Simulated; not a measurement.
# Calculations on BNH6S

## 1. Relaxation

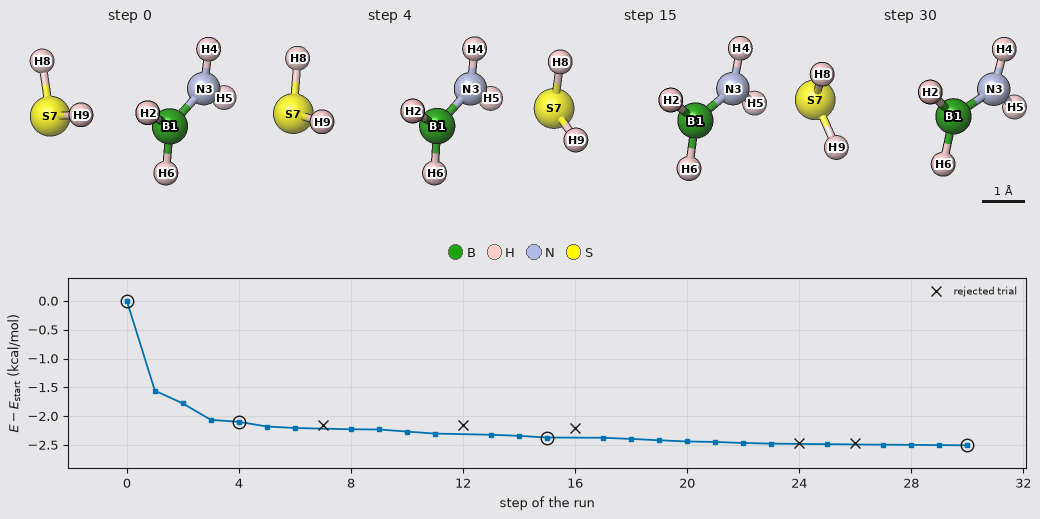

Frames of a relaxation of BNH6S, marked on the history of the run. The picture is a ball-and-stick view, seen from a free direction.

The run was meant to prepare an end point of a later path (reaction) calculation, from a guessed geometry; whether the relaxed structure still is that end point isn't judged here.

Method: RKS PBE0/def2-SVP.

Input
```yaml
crystal:
  periodic: [false, false, false]
  atoms:
    - { symbol: B, position_ang: [0.070903, -0.145329, -0.135936] }
    - { symbol: H, position_ang: [0.001742, -0.624251, 0.963829] }
    - { symbol: "N", position_ang: [1.283591, -0.190476, -0.804317] }
    - { symbol: H, position_ang: [2.130291, -0.554589, -0.385744] }
    - { symbol: H, position_ang: [1.407669, 0.180499, -1.737597] }
    - { symbol: H, position_ang: [-0.913256, 0.285967, -0.685166] }
    - { symbol: S, position_ang: [-0.134356, 2.481158, 1.489177] }
    - { symbol: H, position_ang: [1.065384, 2.522826, 2.105398] }
    - { symbol: H, position_ang: [-0.207368, 1.109395, 1.613456] }
basis:
  gaussian: { orbitals: def2-SVP }
hamiltonian:
  xc: pbe0
relax:
  f_tol: 0.03
  max_steps: 50
```

Run as
```bash
dft run input.yaml --threads 1 --pin off --max-ram 2048MiB --backend cpu --events-out ev --progress --plain --runs-dir out
```

Question: Describe the path.

Answer: The energy falls by 2.51 kcal/mol in 25 accepted moves (30 points after the start). Largest force component: 0.73 eV/Å at the start, 0.0059 eV/Å at the end. The line search rejected the trial steps at points 7, 12, 16, 24, 26 of the run, counted from 0. The forces were under the threshold at step 6 (counted from 0), but the run went on from there. H9 moves most after the best rigid fit: 1.35 Å. By element the largest moves are H 1.35 Å, S 0.59 Å, B 0.27 Å, N 0.24 Å. Some distances before and after: S7–H9 1.379 → 1.349 Å, B1–H2 1.202 → 1.211 Å, B1–H6 1.207 → 1.211 Å. From step 0 to 4: H9 moves most (0.49 Å), energy −2.10 kcal/mol. From step 4 to 15: H9 moves most (0.54 Å), energy −0.27 kcal/mol. From step 15 to 30: H atoms move most (0.51 Å), energy −0.14 kcal/mol.

```json
{"step": "0", "E − E(0), kcal/mol": "0.00", "largest force component, eV/Å": "0.7329", "note": ""}
{"step": "1", "E − E(0), kcal/mol": "-1.56", "largest force component, eV/Å": "0.3846", "note": ""}
{"step": "2", "E − E(0), kcal/mol": "-1.78", "largest force component, eV/Å": "0.3232", "note": ""}
{"step": "3", "E − E(0), kcal/mol": "-2.06", "largest force component, eV/Å": "0.1824", "note": ""}
{"step": "4", "E − E(0), kcal/mol": "-2.10", "largest force component, eV/Å": "0.1293", "note": ""}
{"step": "5", "E − E(0), kcal/mol": "-2.18", "largest force component, eV/Å": "0.0501", "note": ""}
{"step": "6", "E − E(0), kcal/mol": "-2.21", "largest force component, eV/Å": "0.0176", "note": ""}
{"step": "7", "E − E(0), kcal/mol": "-2.16", "largest force component, eV/Å": "0.3970", "note": "rejected"}
{"step": "8", "E − E(0), kcal/mol": "-2.23", "largest force component, eV/Å": "0.0515", "note": ""}
{"step": "9", "E − E(0), kcal/mol": "-2.23", "largest force component, eV/Å": "0.2500", "note": ""}
{"step": "10", "E − E(0), kcal/mol": "-2.27", "largest force component, eV/Å": "0.1032", "note": ""}
{"step": "11", "E − E(0), kcal/mol": "-2.30", "largest force component, eV/Å": "0.0104", "note": ""}
{"step": "12", "E − E(0), kcal/mol": "-2.15", "largest force component, eV/Å": "0.6111", "note": "rejected"}
{"step": "13", "E − E(0), kcal/mol": "-2.32", "largest force component, eV/Å": "0.1596", "note": ""}
{"step": "14", "E − E(0), kcal/mol": "-2.34", "largest force component, eV/Å": "0.1126", "note": ""}
{"step": "15", "E − E(0), kcal/mol": "-2.37", "largest force component, eV/Å": "0.0841", "note": ""}
{"step": "16", "E − E(0), kcal/mol": "-2.21", "largest force component, eV/Å": "0.5879", "note": "rejected"}
{"step": "17", "E − E(0), kcal/mol": "-2.38", "largest force component, eV/Å": "0.0681", "note": ""}
{"step": "18", "E − E(0), kcal/mol": "-2.40", "largest force component, eV/Å": "0.1645", "note": ""}
{"step": "19", "E − E(0), kcal/mol": "-2.42", "largest force component, eV/Å": "0.1097", "note": ""}
{"step": "21", "E − E(0), kcal/mol": "-2.45", "largest force component, eV/Å": "0.1741", "note": ""}
{"step": "22", "E − E(0), kcal/mol": "-2.47", "largest force component, eV/Å": "0.0722", "note": ""}
{"step": "23", "E − E(0), kcal/mol": "-2.48", "largest force component, eV/Å": "0.0035", "note": ""}
{"step": "24", "E − E(0), kcal/mol": "-2.47", "largest force component, eV/Å": "0.1941", "note": "rejected"}
{"step": "25", "E − E(0), kcal/mol": "-2.49", "largest force component, eV/Å": "0.0375", "note": ""}
{"step": "26", "E − E(0), kcal/mol": "-2.47", "largest force component, eV/Å": "0.2310", "note": "rejected"}
{"step": "27", "E − E(0), kcal/mol": "-2.50", "largest force component, eV/Å": "0.0397", "note": ""}
{"step": "28", "E − E(0), kcal/mol": "-2.50", "largest force component, eV/Å": "0.0922", "note": ""}
{"step": "29", "E − E(0), kcal/mol": "-2.50", "largest force component, eV/Å": "0.0576", "note": ""}
{"step": "30", "E − E(0), kcal/mol": "-2.51", "largest force component, eV/Å": "0.0059", "note": ""}
```

## 2. Relaxation

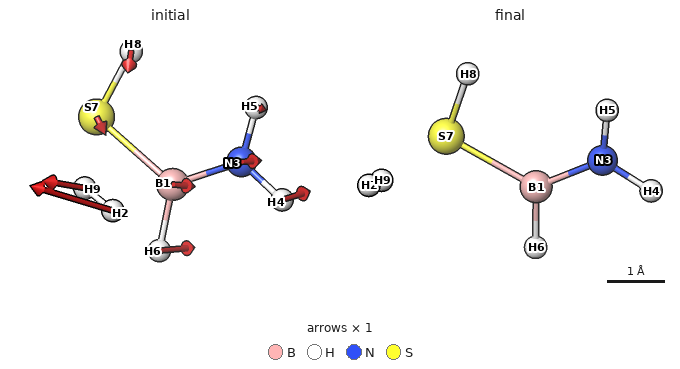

The structure of BNH₆S before (left) and after (right) a relaxation, at one scale. The red arrows give the displacements, at their true length.

A ball-and-stick model, seen at a tilt.

The run was meant to prepare an end point of a later path (reaction) calculation, from a guessed geometry; whether the relaxed structure still is that end point isn't judged here.

The calculation used RKS PBE0/def2-SVP. (no spin polarisation; force threshold 0.03 eV/Å; at most 50 steps)

> Summarise the run.

The atom that moves furthest after the best rigid fit is H2 (1.83 Å). By element the largest moves are H 1.83 Å, B 0.57 Å, N 0.50 Å, S 0.40 Å. Among the contacts that change: B1–S7 1.864 → 1.816 Å, H2–H9 0.719 → 0.763 Å. Over 19 accepted moves (21 points after the start) the energy falls by 0.258 eV. The largest force component goes from 1.8 to 0.012 eV/Å. The line search rejected the trial steps at points 5, 19 of the run, counted from 0. The forces were under the threshold at step 8 (counted from 0), but the run went on from there. The run took 55 s on 1 thread of Arm Neoverse V1 (shared host), peak memory 0.16 GiB.

Limits of the set-up: the start holds two separate molecules, 2.4 Å apart at their closest, whose relative position is a soft coordinate and is computed without a dispersion correction.

## 3. Path

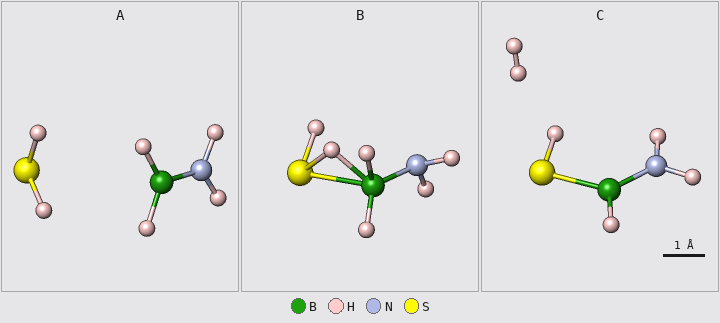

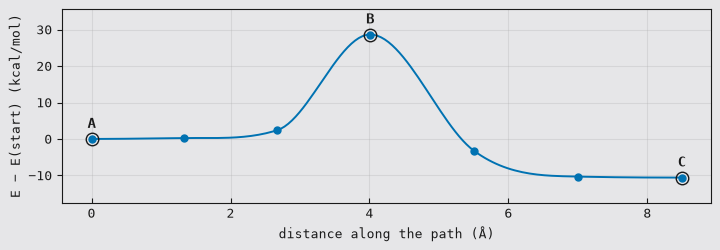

NEB run on BNH6S, made up at the start of BNH4 and H2S. Images are numbered from 0 (start) to 6 (end). Frames A to C are images 0, 3, 6. The picture is a ball-and-stick view, seen face on.

All numbers below come from an electronic-structure code, RKS PBE0/def2-SVP. Settings: 5 movable images; climbing image; force threshold 0.03 eV/Å; iteration limit 60; starting path through a guess of the saddle point.

> Read off the barrier and say what moves.

Breaking: B–H (1.21 → 4.56 Å), H–S (1.35 → 3.09 Å). Forming: B–S (3.64 → 1.82 Å), H–H (3.20 → 0.76 Å). Forward barrier 28.7 kcal/mol, backward barrier 39.2 kcal/mol, with image 3 at the top; the reaction energy is −10.6 kcal/mol. The band is converged. At the top, the vibrational analysis gives one imaginary mode (776i cm⁻¹), as a transition state must have.

Limits of the set-up: the start holds two separate molecules, 2.7 Å apart at their closest, whose relative position is a soft coordinate and is computed without a dispersion correction.

The run took 2.9 min on 1 thread of Arm Neoverse V1, on a shared host, peak memory 0.16 GiB.
